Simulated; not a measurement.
# CH4MoO3S: what the fields show

```csv
atom,x (Å),y (Å),z (Å)
C,-0.6031,0.0626,1.7816
Mo,0.6641,-0.0675,-1.0082
O,-0.1950,-0.4807,0.5576
O,1.9296,-1.1322,-1.2395
O,-0.5248,-0.1461,-2.4439
S,1.4304,1.9003,-0.8178
H,-0.1624,-0.5184,2.6071
H,-1.7010,0.0103,1.8567
H,-0.2851,1.1154,1.8653
H,-0.4696,-0.7949,-3.1561
```

Geometry: PBE0-D4/def2-SVP; core potentials replace the inner electrons of Mo.

The calculation used isolated molecule in a Gaussian basis; Kohn-Sham density functional theory, functional PBE0.

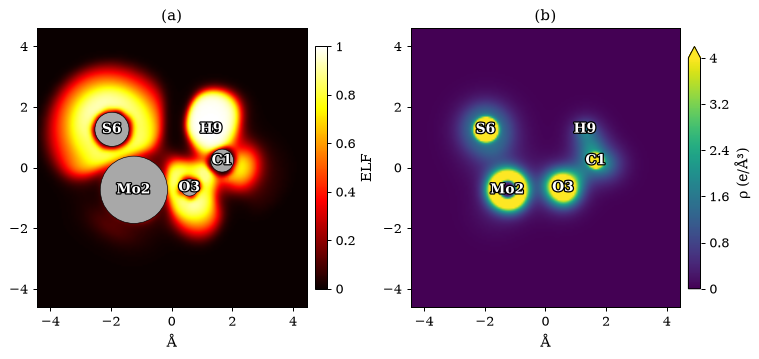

Figure 1. (a) ELF; (b) electron density on the plane of atoms O3, Mo2 and S6. Grey discs cover the atomic cores in the ELF map.

> Interpret the plot.

- The section cuts through C, Mo, O, S and H sites.
- C–O (1.40 Å): ρ at the midpoint is about 2 e/Å³, with its minimum of 1.7 e/Å³ about 0.5 Å from C; the ELF peaks at about 0.90 between the atoms (a polar covalent bond).
- Mo–S (2.12 Å): the density is about 1 e/Å³ at the midpoint; the ELF peaks at about 0.75 in the valence shell of S, 0.8 Å from its nucleus, and is about 0.50 at the midpoint.
- Mo–O (1.83 Å): ρ at the midpoint is about 1.2 e/Å³; the ELF peaks at about 0.80 in the valence shell of O, 0.5 Å from its nucleus, and drops to about 0.25 between the two atoms.
- C–H (1.10 Å): the density is about 2 e/Å³ at the midpoint; the ELF climbs to about 1 towards the hydrogen, as it does in any bond to H: an ordinary covalent bond to hydrogen.

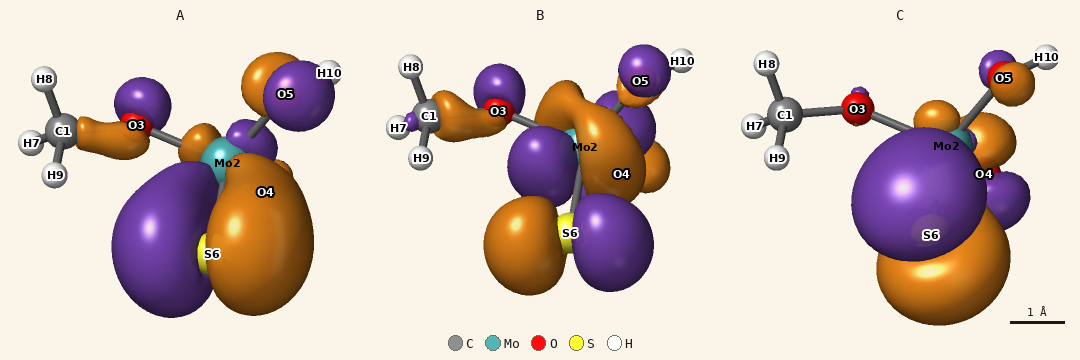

Figure 2. Three frontier orbitals at ±0.1 Å⁻³ᐟ² (orange and purple are the two phases), in no order.

> Order the three orbitals by energy and name them.

A is the HOMO−1 (−8.16 eV). It lies mainly on S6 (about 65 %), Mo2 (about 20 %) and O5 (about 10 %). C is the HOMO (−7.62 eV). It lies mainly on S6 (about 70 %), O4 (about 15 %) and Mo2 (about 10 %); largely a lone pair of S6. B is the LUMO (−2.75 eV). By Hirshfeld shares it lies mainly on Mo2 (about 50 %), S6 (about 30 %) and O4 (about 5 %).

> What is the HOMO–LUMO gap?

4.87 eV between the orbital energies.

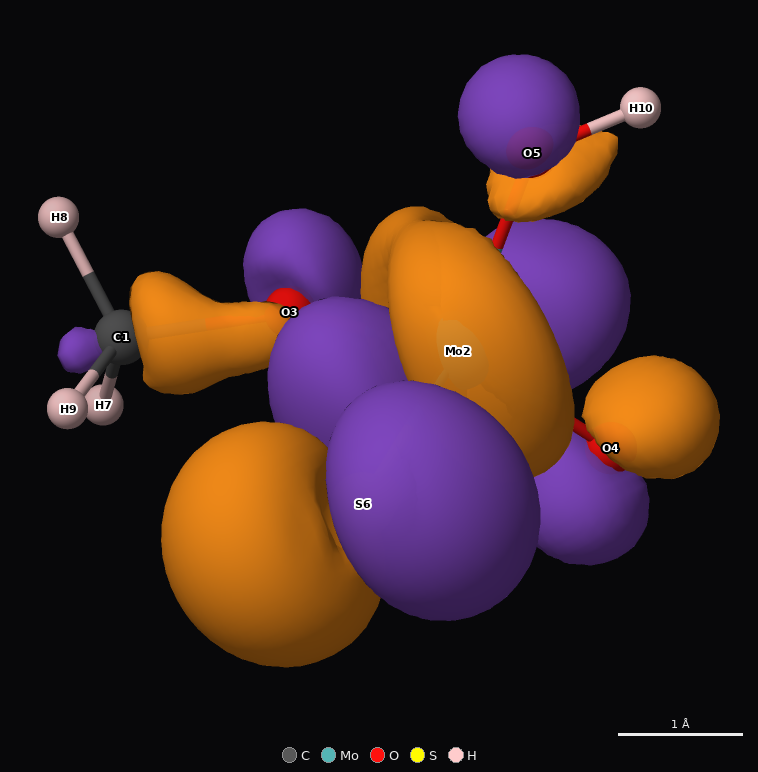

Figure 3. The LUMO at ±0.1 Å⁻³ᐟ² (orange and purple are the two phases), seen at an oblique angle.

> What is the character of this orbital?

It lies mainly on Mo2 (about 50 %), S6 (about 30 %) and O4 (about 5 %). Its energy is −2.75 eV.

Cost: the run behind this (10 atoms in its input) needed 4.5 s of wall time on 2 threads of Intel Xeon 6975P-C (Granite Rapids). Launch command: `dft run input.yaml --threads 2 --pin off --max-ram 5220MiB --events-out events.jsonl --progress --plain --runs-dir runs`. The host was shared, so the time is rough. The program was a development build.
